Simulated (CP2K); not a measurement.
**CH3BFNO (SMILES NC1(F)BO1): PBE/DZVP-MOLOPT-SR-GTH (core potential)**

What is the vertical ionisation energy of CH3BFNO at PBE/DZVP-MOLOPT-SR-GTH (core potential)? 

The calculation is run with CP2K 2026.2.

1 further run of the same task is left out (set aside as unsound or not needed).

### 1 The molecule

CH3BFNO has 8 atoms, charge 0, and is taken as a singlet. SMILES: `NC1(F)BO1`. The shape is that of a PBE0-D4/def2-TZVP optimisation. This is one conformer, not always the lowest.

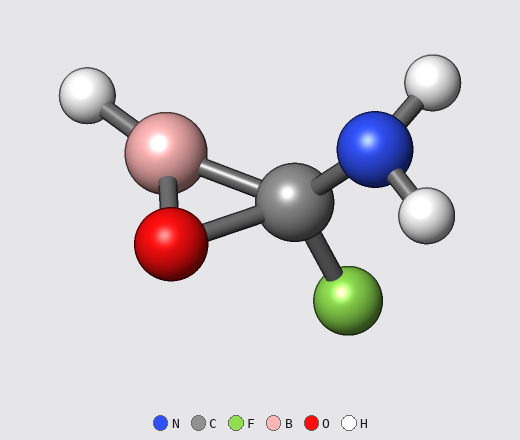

The structure, seen from a chosen angle (nitrogen blue, carbon grey, fluorine green, boron pink, oxygen red, hydrogen white).

### 2 A single-point energy at PBE/DZVP-MOLOPT-SR-GTH (core potential)

File gas.inp:

```
&GLOBAL
    PROJECT_NAME gas
    RUN_TYPE ENERGY
    PRINT_LEVEL MEDIUM
&END GLOBAL

&FORCE_EVAL
    METHOD QUICKSTEP
    &DFT
        BASIS_SET_FILE_NAME BASIS_MOLOPT
        POTENTIAL_FILE_NAME GTH_POTENTIALS
        CHARGE 0
        MULTIPLICITY 1
        &QS
            METHOD GPW
            EPS_DEFAULT 1.0E-10
        &END QS
        &MGRID
            CUTOFF 400
            REL_CUTOFF 50
            NGRIDS 4
        &END MGRID
        &POISSON
            PERIODIC NONE
            POISSON_SOLVER MULTIPOLE
        &END POISSON
        &SCF
            SCF_GUESS ATOMIC
            EPS_SCF 1.0E-06
            MAX_SCF 50
            &OT ON
                MINIMIZER DIIS
                PRECONDITIONER FULL_ALL
            &END OT
            &OUTER_SCF
                EPS_SCF 1.0E-06
                MAX_SCF 5
            &END OUTER_SCF
        &END SCF
        &XC
            &XC_FUNCTIONAL PBE
            &END XC_FUNCTIONAL
        &END XC
        &PRINT
            &MOMENTS
                PERIODIC F
                REFERENCE COM
                MAX_MOMENT 1
            &END MOMENTS
            &MO_CUBES
                NLUMO 1
                NHOMO -1
                WRITE_CUBE F
            &END MO_CUBES
            &HIRSHFELD OFF
            &END HIRSHFELD
        &END PRINT
    &END DFT
    &SUBSYS
        &CELL
            ABC [angstrom] 9.8 11.3 9.7
            PERIODIC NONE
        &END CELL
        &COORD
            N      4.515300     6.999150     5.332800
            C      5.000400     5.789550     4.858600
            F      5.068400     5.718050     3.489900
            B      5.283900     4.543550     5.663300
            O      6.293200     5.377750     5.403500
            H      3.506800     7.020850     5.359600
            H      4.871000     7.792350     4.812000
            H      5.123500     3.507650     6.210100
        &END COORD
        &KIND N
            BASIS_SET DZVP-MOLOPT-SR-GTH-q5
            POTENTIAL GTH-PBE-q5
        &END KIND
        &KIND C
            BASIS_SET DZVP-MOLOPT-SR-GTH-q4
            POTENTIAL GTH-PBE-q4
        &END KIND
        &KIND F
            BASIS_SET DZVP-MOLOPT-SR-GTH-q7
            POTENTIAL GTH-PBE-q7
        &END KIND
        &KIND B
            BASIS_SET DZVP-MOLOPT-SR-GTH-q3
            POTENTIAL GTH-PBE-q3
        &END KIND
        &KIND O
            BASIS_SET DZVP-MOLOPT-SR-GTH-q6
            POTENTIAL GTH-PBE-q6
        &END KIND
        &KIND H
            BASIS_SET DZVP-MOLOPT-SR-GTH-q1
            POTENTIAL GTH-PBE-q1
        &END KIND
    &END SUBSYS
&END FORCE_EVAL
```

Command:

```console
$ OMP_NUM_THREADS=1 cp2k.psmp gas.inp > gas.out
```

What it wrote:

```text
CP2K| version string:                                       CP2K version 2026.2
[...]
 GLOBAL| Method name                                                        CP2K
[...]
 GLOBAL| Run type                                                         ENERGY
[...]
 DFT| Spin restricted Kohn-Sham (RKS) calculation                            RKS
 DFT| Multiplicity                                                             1
[...]
 DFT| Charge                                                                   0
[...]
 FUNCTIONAL| PBE:
 QS| Method:                                                                 GPW
[...]
 QS| Density cutoff [a.u.]:                                                200.0
[...]
 QS| Relative density cutoff [a.u.]:                                        25.0
[...]
                             - Atoms:                                          8
[...]
                             - Spherical basis functions:                     80
[...]
 Number of electrons:                                                         28
[...]
     1 OT DIIS     0.15E+00    1.5     0.17248069       -58.0577238158 -5.81E+01
[...]
    33 OT DIIS     0.15E+00    1.5     0.00000054       -60.4848864981 -2.02E-11
  *** SCF run converged in    33 steps ***
[...]
  Overlap energy of the core charge distribution:               0.00000413777871
  Self energy of the core charge distribution:               -154.31512742817551
  Core Hamiltonian energy:                                     45.15748408436021
  Hartree energy:                                              63.27875964162072
  Exchange-correlation energy:                                -14.60600693365431
  Total energy:                                               -60.48488649807017
[...]
                     Mulliken Population Analysis
 #  Atom  Element  Kind  Atomic population                           Net charge
       1     N        1          5.119352                             -0.119352
       2     C        2          3.899908                              0.100092
       3     F        3          7.167105                             -0.167105
       4     B        4          3.021312                             -0.021312
       5     O        5          6.094473                             -0.094473
       6     H        6          0.884907                              0.115093
       7     H        6          0.880666                              0.119334
       8     H        6          0.932278                              0.067722
 # Total charge                             28.000000                 -0.000000
[...]
  Dipole moment [Debye]
    X= -0.1772499E+01 Y=  0.4585135E+00 Z=  0.5111192E+00  Total=      1.9008499
[...]
 HOMO - LUMO gap [eV] :    4.947288
 ENERGY| Total FORCE_EVAL ( QS ) energy [hartree]            -60.484886498070168
[...]
```

It took 53 s on 1 thread of AMD EPYC 7R32 (Zen 2), shared host; peak memory 0.85 GiB.

### 3 The doublet cation, same level

File molecule.xyz:

```xyz
8

N     -0.431000     1.148400     0.184600
C      0.054100    -0.061200    -0.289600
F      0.122100    -0.132700    -1.658300
B      0.337600    -1.307200     0.515100
O      1.346900    -0.473000     0.255300
H     -1.439500     1.170100     0.211400
H     -0.075300     1.941600    -0.336200
H      0.177200    -2.343100     1.061900
```

File calc.inp:

```
&GLOBAL
    PROJECT calc
    RUN_TYPE ENERGY
    PRINT_LEVEL MEDIUM
&END

&FORCE_EVAL
    METHOD Quickstep
    &DFT
        BASIS_SET_FILE_NAME BASIS_MOLOPT
        POTENTIAL_FILE_NAME GTH_POTENTIALS
        CHARGE 1
        MULTIPLICITY 2
        LSD T
        &QS
            METHOD GPW
            EPS_DEFAULT 1.0E-10
        &END
        &MGRID
            CUTOFF 400
            REL_CUTOFF 50
            NGRIDS 4
        &END
        &POISSON
            PERIODIC NONE
            POISSON_SOLVER MULTIPOLE
        &END
        &SCF
            SCF_GUESS ATOMIC
            EPS_SCF 1.0E-05
            MAX_SCF 40
            &OT
                MINIMIZER DIIS
                PRECONDITIONER FULL_ALL
            &END
            &OUTER_SCF
                EPS_SCF 1.0E-05
                MAX_SCF 2
            &END
        &END
        &XC
            &XC_FUNCTIONAL PBE
            &END
        &END
        &PRINT
            &MOMENTS
                PERIODIC F
                REFERENCE COM
                MAX_MOMENT 1
            &END
            &MO_CUBES
                NLUMO 2
                NHOMO -1
                WRITE_CUBE F
            &END
            &HIRSHFELD OFF
            &END
        &END
    &END
    &SUBSYS
        &CELL
            ABC 9.8 11.3 9.7
            PERIODIC NONE
        &END
        &TOPOLOGY
            COORD_FILE_NAME molecule.xyz
            COORD_FILE_FORMAT XYZ
            &CENTER_COORDINATES
            &END
        &END
        &KIND N
            BASIS_SET DZVP-MOLOPT-SR-GTH-q5
            POTENTIAL GTH-PBE-q5
        &END
        &KIND C
            BASIS_SET DZVP-MOLOPT-SR-GTH-q4
            POTENTIAL GTH-PBE-q4
        &END
        &KIND F
            BASIS_SET DZVP-MOLOPT-SR-GTH-q7
            POTENTIAL GTH-PBE-q7
        &END
        &KIND B
            BASIS_SET DZVP-MOLOPT-SR-GTH-q3
            POTENTIAL GTH-PBE-q3
        &END
        &KIND O
            BASIS_SET DZVP-MOLOPT-SR-GTH-q6
            POTENTIAL GTH-PBE-q6
        &END
        &KIND H
            BASIS_SET DZVP-MOLOPT-SR-GTH-q1
            POTENTIAL GTH-PBE-q1
        &END
    &END
&END
```

Command:

```console
$ OMP_NUM_THREADS=1 cp2k.psmp -i calc.inp > calc.out 2>&1
```

What it wrote (excerpt; [...] marks lines left out):

```text
CP2K| version string:                                       CP2K version 2026.2
[...]
 GLOBAL| Method name                                                        CP2K
[...]
 GLOBAL| Run type                                                         ENERGY
[...]
 DFT| Spin unrestricted (spin-polarized) Kohn-Sham calculation               UKS
 DFT| Multiplicity                                                             2
[...]
 DFT| Charge                                                                   1
[...]
 FUNCTIONAL| PBE:
 QS| Method:                                                                 GPW
[...]
 QS| Density cutoff [a.u.]:                                                200.0
[...]
 QS| Relative density cutoff [a.u.]:                                        25.0
[...]
                             - Atoms:                                          8
[...]
                             - Spherical basis functions:                     80
[...]
 Number of electrons:                                                         14
[...]
     1 OT DIIS     0.15E+00    2.4     0.09045989       -57.5615286378 -5.76E+01
[...]
    27 OT DIIS     0.15E+00    2.7     0.00000892       -60.1127088986 -3.33E-08
  *** SCF run converged in    27 steps ***
[...]
  Overlap energy of the core charge distribution:               0.00000413777871
  Self energy of the core charge distribution:               -154.31512742817551
  Core Hamiltonian energy:                                     44.67350476408693
  Hartree energy:                                              63.75432143452480
  Exchange-correlation energy:                                -14.22541180680493
  Total energy:                                               -60.11270889859000
[...]
                     Mulliken Population Analysis
 #  Atom  Element  Kind  Atomic population (alpha,beta) Net charge  Spin moment
       1     N        1         2.612052     2.223437     0.164511     0.388616
       2     C        2         2.019049     1.874677     0.106273     0.144372
       3     F        3         3.569991     3.427542     0.002467     0.142449
       4     B        4         1.425812     1.337061     0.237127     0.088751
[...]
  Dipole moment [Debye]
    X= -0.2644224E+01 Y=  0.8764808E+00 Z=  0.1946571E+01  Total=      3.3984232
[...]
 HOMO - LUMO gap [eV] :    0.297589
 ENERGY| Total FORCE_EVAL ( QS ) energy [hartree]            -60.112708898590000
[...]
```

It took 79 s on 1 thread of AMD EPYC 7R32 (Zen 2), shared host; peak memory 1.1 GiB.

### 4 What came out

At PBE/DZVP-MOLOPT-SR-GTH (core potential):

| quantity | value |
| --- | --- |
| singlet CH3BFNO: total energy | -60.48489 Eh |
| singlet CH3BFNO: dipole moment | 1.90 D |
| singlet CH3BFNO: HOMO energy | -6.61 eV |
| singlet CH3BFNO: LUMO energy | -1.67 eV |
| singlet CH3BFNO: HOMO–LUMO gap | 4.95 eV |
| doublet cation: total energy | -60.11271 Eh |
| doublet cation: HOMO energy (highest over α and β) | -13.94 eV |
| doublet cation: LUMO energy (lowest over α and β) | -13.64 eV |
| doublet cation: ⟨S²⟩ | 0.753 |
| vertical ionisation energy (to the doublet cation) | 10.127 eV |

The vertical ionisation energy comes to 10.13 eV (234 kcal/mol). The negative HOMO energy of the first species, 6.61 eV, lies 3.52 eV below that difference.
